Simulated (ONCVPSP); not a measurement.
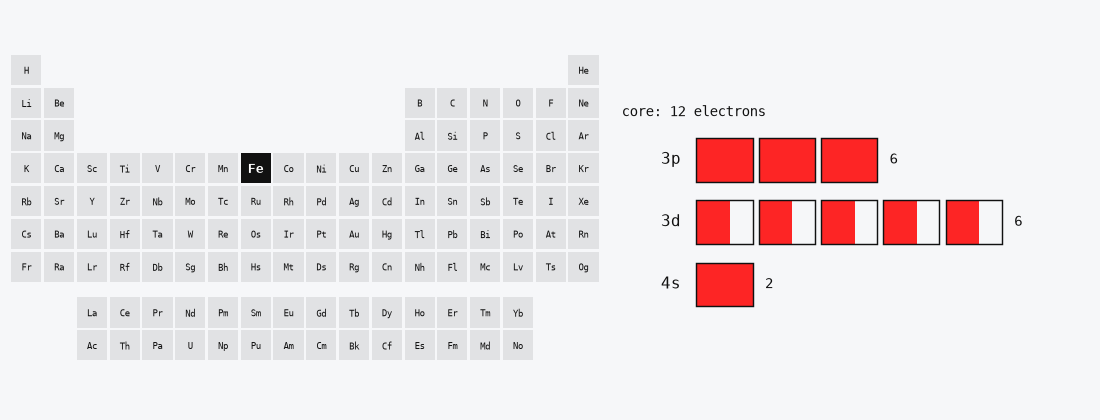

Left, the place of iron in the periodic table; right, the valence shells of the reference configuration: a box for each of the 2l + 1 orbitals, shaded by the share of the shell that is filled, with the electron count at the right.

## Run report: Fe, pseudopotential generation

System: iron (Fe, Z = 26), core [Ne] 3s2, reference valence 3p6 3d6 4s2, valence charge 14.
Method: ONCV potential, LDA (Perdew-Wang 92), scalar-relativistic, made with ONCVPSP 4.0.1.

Log (extracts):
```
ONCVPSP  (Optimized Norm-Conservinng Vanderbilt PSeudopotential)
scalar-relativistic version 4.0.1

#   n    l    f        energy (Ha)
    1    0    2.00    -2.5663032E+02
    2    0    2.00    -3.0056922E+01
    2    1    6.00    -2.5650628E+01
    3    0    2.00    -3.4365997E+00
    3    1    6.00    -2.2023869E+00
    3    2    6.00    -2.8490252E-01
    4    0    2.00    -2.0146417E-01

Reference configufation results
  iterations    28
  all-electron total energy (Ha)   -1.27018906D+03

Begin loop to  construct optimized pseudo wave functions
and semi-local pseudopoentials for all angular momenta

   Wellstate for l =  0  n =  6
     eigenvalue =   2.2985
     asymptotic potential =   2.7985
     half-point radius =  4.0337

Calculating optimized projector #   1

 for l=   0

    Fraction of norm inside rc  0.430355
    Optimizing pswf for qcut=   2.30 a_B^-1,  ecut=   2.65 Ha
    Residual kinetic energy error=  6.93D-03 Ha

    Energy error per electron        Cutoff
         Ha          eV             Ha
         0.01000     0.27211        2.31
         0.00100     0.02721        9.98
         0.00010     0.00272       21.48
         0.00001     0.00027       25.13

Calculating optimized projector #   2

 for l=   0

    Fraction of norm inside rc  0.217871
    Optimizing pswf for qcut=   2.30 a_B^-1,  ecut=   2.65 Ha
    Residual kinetic energy error=  2.68D-01 Ha

    Energy error per electron        Cutoff
         Ha          eV             Ha
         0.01000     0.27211        9.99
         0.00100     0.02721       24.98
         0.00010     0.00272       30.39
         0.00001     0.00027       34.25

   Wellstate for l =  1  n =  4
     eigenvalue =   0.7976
     asymptotic potential =   1.2976
     half-point radius =  2.1230

   Wellstate for l =  1  n =  5
     eigenvalue =   3.7976
     asymptotic potential =   4.2976
     half-point radius =  2.1887

Calculating optimized projector #   1

 for l=   1

    Fraction of norm inside rc  0.605035
    Optimizing pswf for qcut=   7.62 a_B^-1,  ecut=  29.01 Ha
    Residual kinetic energy error=  2.22D-03 Ha

    Energy error per electron        Cutoff
         Ha          eV             Ha
         0.01000     0.27211       24.58
         0.00100     0.02721       33.55
         0.00010     0.00272      145.10
         0.00001     0.00027      185.01

Calculating optimized projector #   2

 for l=   1

    Fraction of norm inside rc  0.077124
    Optimizing pswf for qcut=   7.62 a_B^-1,  ecut=  29.01 Ha
    Residual kinetic energy error=  9.25D-04 Ha

    Energy error per electron        Cutoff
         Ha          eV             Ha
         0.01000     0.27211       21.76
         0.00100     0.02721       28.91
         0.00010     0.00272       54.25
         0.00001     0.00027      132.34

Calculating optimized projector #   3

 for l=   1

    Fraction of norm inside rc  0.047239
    Optimizing pswf for qcut=   7.62 a_B^-1,  ecut=  29.01 Ha
    Residual kinetic energy error=  1.72D-03 Ha

    Energy error per electron        Cutoff
         Ha          eV             Ha
         0.01000     0.27211       23.30
         0.00100     0.02721       30.82
         0.00010     0.00272       63.45
         0.00001     0.00027      185.69

   Wellstate for l =  2  n =  4
     eigenvalue =   1.1151
     asymptotic potential =   1.6151
     half-point radius =  2.7267

Calculating optimized projector #   1

 for l=   2

    Fraction of norm inside rc  0.777448
    Optimizing pswf for qcut=   9.00 a_B^-1,  ecut=  40.46 Ha
    Residual kinetic energy error=  1.60D-04 Ha

    Energy error per electron        Cutoff
         Ha          eV             Ha
         0.01000     0.27211       31.15
         0.00100     0.02721       36.42
         0.00010     0.00272       48.81
         0.00001     0.00027      135.14

Calculating optimized projector #   2

 for l=   2

    Fraction of norm inside rc  0.155672
    Optimizing pswf for qcut=   9.00 a_B^-1,  ecut=  40.46 Ha
    Residual kinetic energy error=  3.72D-04 Ha

    Energy error per electron        Cutoff
         Ha          eV             Ha
         0.01000     0.27211       31.99
         0.00100     0.02721       38.02
         0.00010     0.00272       56.34
         0.00001     0.00027      152.19

Construct Vanderbilt / Kleinmman-Bylander projectors

B matrix Hermiticity error, ll=   0
   1   2   -9.0838E-05

  Orthonormal projector coefficients  1.1209E+01  1.0926E+00

B matrix Hermiticity error, ll=   1
   1   2    4.6547E-04
   1   3   -8.5331E-04
   2   3    1.9272E-04

  Orthonormal projector coefficients  5.5518E+01  8.8893E+00  2.1536E+00

B matrix Hermiticity error, ll=   2
   1   2    1.6598E-04

  Orthonormal projector coefficients -4.6548E+00 -3.6367E+00

Model core correction analysis
  based on d2Exc/dn_idn_j

d2excae - all-electron derivatives

   -3.652852D-02   -2.755921D-02   -2.836009D-03
   -2.755943D-02   -2.488621D-02   -7.437519D-03
   -2.835927D-03   -7.435985D-03   -2.858547D-02

d2excps - pseudofunction derivatives with no core correction

   -4.579070D-02   -3.341272D-02   -2.751296D-03
   -3.341315D-02   -2.990493D-02   -7.696303D-03
   -2.751222D-03   -7.694788D-03   -2.866666D-02

rms 2nd derivative error    4.467908E-03

rmatch, rhocmatch    0.4533   28.6523

Teter function model core charge with specified parameters

d2excps - pseudofunction derivatives with core correction

   -3.986758D-02   -3.120995D-02   -2.693849D-03
   -3.121013D-02   -2.892071D-02   -7.674215D-03
   -2.693768D-03   -7.672699D-03   -2.866603D-02

rms 2nd derivative error    2.454950E-03

Pseudoatom total energy  -87.463011

Diagnostic tests using Vanderbilt-Kleinman-Bylander pseudopotentials
  1 or more projectors used as specified by nproj input data

   l    rcore       rmatch      e in        delta e   norm test  slope test

   0   2.6002109   2.6791590  -0.2014642  -0.0000005   1.0000138   1.0000212
   0   2.6002109   2.6791590   2.2985358   0.0000295   1.0001140   1.0001140

   1   0.9019158   0.9292999  -2.2023869  -0.0000456   1.0001705   1.0002305
   1   0.9019158   0.9292999   0.7976131   0.0000191   1.0004366   1.0004366
   1   0.9019158   0.9292999   3.7976131   0.0000655   1.0006127   1.0006127

   2   1.5086633   1.5544696  -0.2849025  -0.0000034   1.0000963   1.0001033
   2   1.5086633   1.5544696   1.1150975   0.0000113   1.0002185   1.0002185

 Testing for bound ghosts
   n   l    E NL Schr. Eq   E Basis Diag.   E Cutoff

       0                       -3.906790     38.60  WARNING - GHOST(-)
   1   0       -0.201465       -0.199719     38.60

   2   1       -2.202433       -2.198381    371.30

   3   2       -0.284906       -0.282351    194.79

 Testing for highly-localized positive-energy ghosts
       l    <radius>/rc     E Basis Diag.   E Cutoff

Test configuration 0

   n   l     f        eae           eps        diff
   1   0  2.0000 -256.63032263
   2   0  2.0000  -30.05692186
   2   1  6.0000  -25.65062819
   3   0  2.0000   -3.43659968
   3   1  6.0000   -2.20238692   -2.20243254   -4.56D-05
   3   2  6.0000   -0.28490252   -0.28490590   -3.38D-06
   4   0  2.0000   -0.20146417   -0.20146469   -5.18D-07

    Total energies and differences
      AE_ref= -1.27018906D+03  AE_tst= -1.27018906D+03  dif=  0.00D+00
      PS_ref= -8.74630111D+01  PS_tst= -8.74630111D+01  dif= -2.84D-14
      PSP excitation error=  2.84D-14

Test configuration 1

   n   l     f        eae           eps        diff
   1   0  2.0000 -256.94882019
   2   0  2.0000  -30.36854067
   2   1  6.0000  -25.96284607
   3   0  2.0000   -3.75283628
   3   1  6.0000   -2.51896474   -2.51701022    1.95D-03
   3   2  6.0000   -0.59804520   -0.59764911    3.96D-04
   4   0  1.0000   -0.46403105   -0.46424354   -2.12D-04

    Total energies and differences
      AE_ref= -1.27018906D+03  AE_tst= -1.26985927D+03  dif=  3.30D-01
      PS_ref= -8.74630111D+01  PS_tst= -8.71331081D+01  dif=  3.30D-01
      PSP excitation error= -1.16D-04

Test configuration 2

   n   l     f        eae           eps        diff
   1   0  2.0000 -257.31913211
   2   0  2.0000  -30.72822338
   2   1  6.0000  -26.32344989
   3   0  2.0000   -4.11789648
   3   1  6.0000   -2.88415261   -2.87931979    4.83D-03
   3   2  6.0000   -0.95677749   -0.95584281    9.35D-04

    Total energies and differences
      AE_ref= -1.27018906D+03  AE_tst= -1.26925344D+03  dif=  9.36D-01
      PS_ref= -8.74630111D+01  PS_tst= -8.65267704D+01  dif=  9.36D-01
      PSP excitation error= -6.26D-04

Test configuration 3

   n   l     f        eae           eps        diff
   1   0  2.0000 -258.03131058
   2   0  2.0000  -31.46328206
   2   1  6.0000  -27.05631795
   3   0  2.0000   -4.80375017
   3   1  6.0000   -3.56117975   -3.55554541    5.63D-03
   3   2  5.0000   -1.59925138   -1.59167075    7.58D-03

    Total energies and differences
      AE_ref= -1.27018906D+03  AE_tst= -1.26798436D+03  dif=  2.20D+00
      PS_ref= -8.74630111D+01  PS_tst= -8.52612382D+01  dif=  2.20D+00
      PSP excitation error=  2.92D-03

Test configuration 4

   n   l     f        eae           eps        diff
   1   0  2.0000 -257.19771778
   2   0  2.0000  -30.64977949
   2   1  6.0000  -26.24104820
   3   0  2.0000   -3.99125412
   3   1  6.0000   -2.75006448   -2.75150780   -1.44D-03
   3   2  5.0000   -0.80194714   -0.79790207    4.05D-03
   4   0  2.0000   -0.52541173   -0.52450714    9.05D-04

    Total energies and differences
      AE_ref= -1.27018906D+03  AE_tst= -1.26965695D+03  dif=  5.32D-01
      PS_ref= -8.74630111D+01  PS_tst= -8.69323356D+01  dif=  5.31D-01
      PSP excitation error=  1.43D-03
```

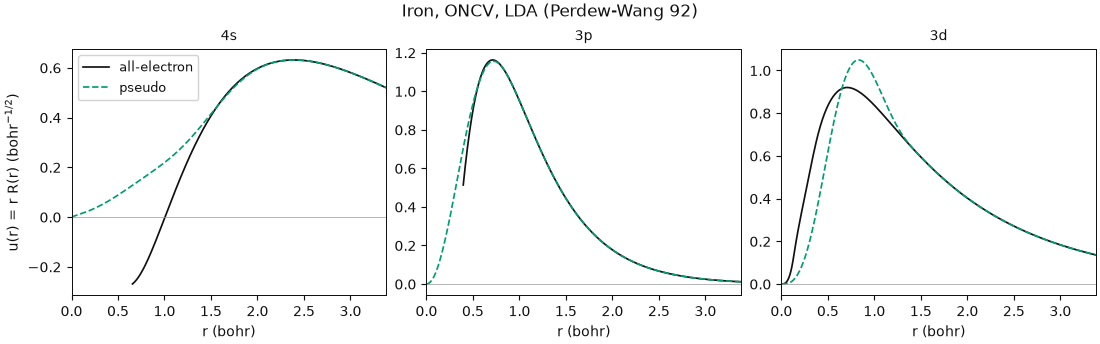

All-electron valence functions (solid) with their pseudo partners (dashed). The innermost oscillations of some all-electron curves aren't drawn. Reference configuration 3p6 3d6 4s2.

- Matching radii: 4s at 2.60 bohr; 3p at 0.90 bohr; 3d at 1.50 bohr. The curves merge smoothly, so the plot gives these only roughly.
- Nodes of the pseudo-waves: 4s has no node; 3p has no node; 3d has no node.
- Cutoffs needed: 36 Ha (loose) and 145 Ha (tight), as the cutoffs at which the residual kinetic energy of the hardest occupied pseudo-wave falls to 1 and 0.1 mHa per electron. The potential isn't sound: its ghost test gives GHOST(-) flagged for s at -106.3 eV; no localised positive-energy state flagged.

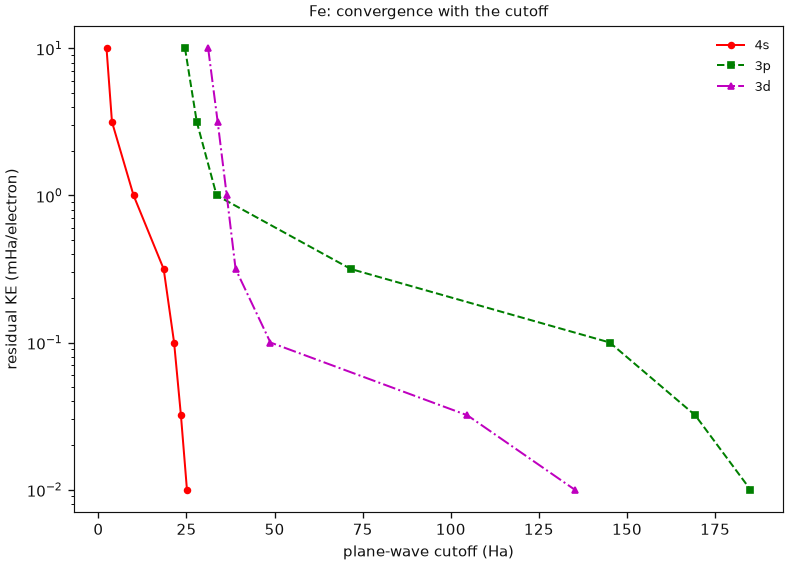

Residual kinetic energy of the pseudo-waves (the first of each channel, and further valence shells) beyond the plane-wave cutoff, as the generator prints it.

- Cutoffs for the occupied states: 36 Ha for 1 mHa and 145 Ha for 0.1 mHa per electron. The first is set by 3d.
- Cutoffs for 1 mHa per electron: 3d: 36 Ha; 3p: 34 Ha; 4s: 10.0 Ha.

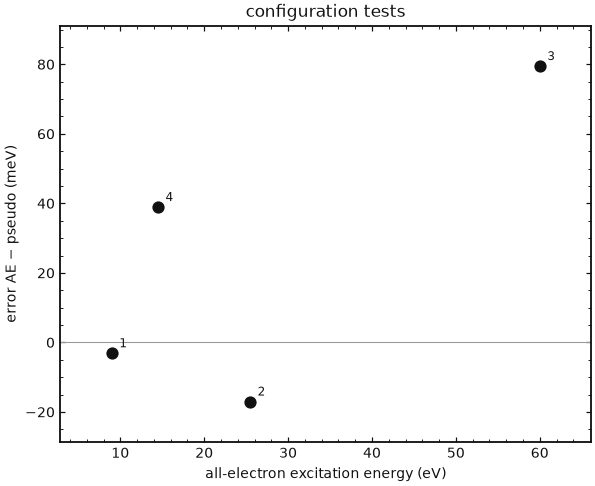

Errors, all-electron minus pseudo, of the energies of valence configurations relative to the unpolarised reference 3p6 3d6 4s2. Points: 1 = 3p6 3d6 4s1; 2 = 3p6 3d6 4s0; 3 = 3p6 3d5 4s0; 4 = 3p6 3d5 4s2.

- Worst configuration: 3p6 3d5 4s0 (charge +3): the error is +79 meV on an all-electron energy of +59.99 eV relative to the reference, or 0.13 %.
- Errors in meV: 3p6 3d6 4s1: -3.2; 3p6 3d6 4s0: -17; 3p6 3d5 4s0: +79; 3p6 3d5 4s2: +39.
- Configurations within 10 meV and within 50 meV: 1 and 3 of 4.

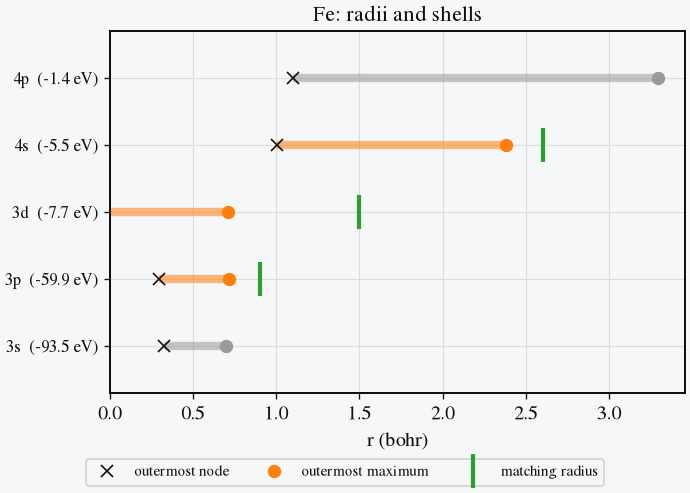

Outer shells of the all-electron reference atom: each bar runs from the outermost node (or the nucleus) to the outermost maximum of u(r); the tick is the radius chosen for the pseudo-wave. Shells without a tick have no pseudo-wave of their own. Levels, nodes and maxima are from ld1.x, scalar-relativistic.

- Radii against the shells: 3p: 0.90 bohr, outside the maximum; 3d: 1.50 bohr, outside the maximum; 4s: 2.60 bohr, outside the maximum.

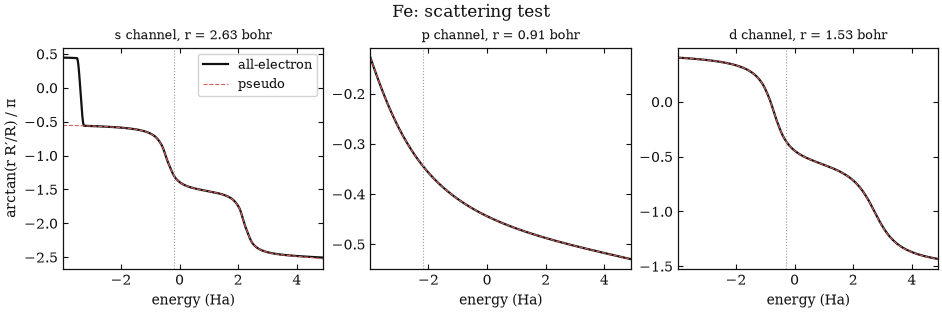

Unwrapped phase arctan(r R′/R) in units of π against energy, all-electron (solid) and pseudo (dashed); the pseudo phase is matched to the all-electron one at the reference energy. Here R(r) is the radial function. A near-vertical step is a level narrower than the spacing of the points behind the curves. The dotted line marks the reference energy of the channel. Not drawn: f: not judged.

- Range over which the phases agree within 0.05 rad: s: between about -3.3 and 4.8 Ha; p: over the whole range drawn; d: over the whole range drawn.
- Ghost states: Going away from the reference energies, the phases part by more than π/2 in: s at about -3.4 Ha (below its reference energy, pseudo phase lower, at the 3s core level, which only the all-electron atom has). Such a step is either a state that only one of the two atoms has or an ordinary level shifted in energy. The separate test gives: GHOST(-) flagged for s at -106.3 eV; no localised positive-energy state flagged.

Input file:
```
# ATOM AND REFERENCE CONFIGURATION
# atsym  z   nc   nv     iexc    psfile
  Fe 26.00    4    3  -001012      upf
#
#   n    l    f
    1    0    2.00
    2    0    2.00
    2    1    6.00
    3    0    2.00
    3    1    6.00
    3    2    6.00
    4    0    2.00
#
# PSEUDOPOTENTIAL AND OPTIMIZATION
# lmax
    2
#
#   l,   rc,      ep,       ncon, nbas, qcut
    0    2.60    0.00    5    8    2.30
    1    0.90    0.00    4    7    7.60
    2    1.50    0.00    4    9    9.00
#
# LOCAL POTENTIAL
# lloc, lpopt,  rc(5),   dvloc0
    4    1    0.65    6.00
#
# VANDERBILT-KLEINMAN-BYLANDER PROJECTORs
# l, nproj, debl
    0    2    2.50
    1    3    3.00
    2    2    1.40
#
# MODEL CORE CHARGE
# icmod, fcfact, rcfact
    3    5.25    1.40
#
# LOG DERIVATIVE ANALYSIS
# epsh1, epsh2, depsh
   -4.00    5.00    0.02
#
# OUTPUT GRID
# rlmax, drl
    6.00    0.01
#
# TEST CONFIGURATIONS
# ncnf
    4
# nvcnf
#   n    l    f
    3
    3    1    6.00
    3    2    6.00
    4    0    1.00
#
    3
    3    1    6.00
    3    2    6.00
    4    0    0.00
#
    3
    3    1    6.00
    3    2    5.00
    4    0    0.00
#
    3
    3    1    6.00
    3    2    5.00
    4    0    2.00
#
```

Command:
```bash
oncvpsp.x < Fe.dat > Fe.out
```

Key numbers:

- outcome: generated, with a ghost state
- cutoffs needed: 36 Ha and 145 Ha (the cutoffs at which the residual kinetic energy of the hardest occupied pseudo-wave falls to 1 and 0.1 mHa per electron)
- ghost test: GHOST(-) flagged for s at -106.3 eV; no localised positive-energy state flagged
- largest excitation error: +79 meV (all-electron minus pseudo) for 3p6 3d5 4s0, out of 4 test configurations
- rms error of d²Exc/dni dnj: 4.47 mHa without and 2.45 mHa with the model core
- range over which the phases arctan(r R′/R) at the test radius agree within 0.05 rad (a looser test near the poles than one of phase shifts): s: between about -3.3 and 4.8 Ha; p: over the whole range computed; d: over the whole range computed; f: not judged, local potential alone
- hardware: 1 CPU thread, shared host
- wall time: 5.2 s

Notes:

The potential has a bound ghost state, so it can't be used as it stands.
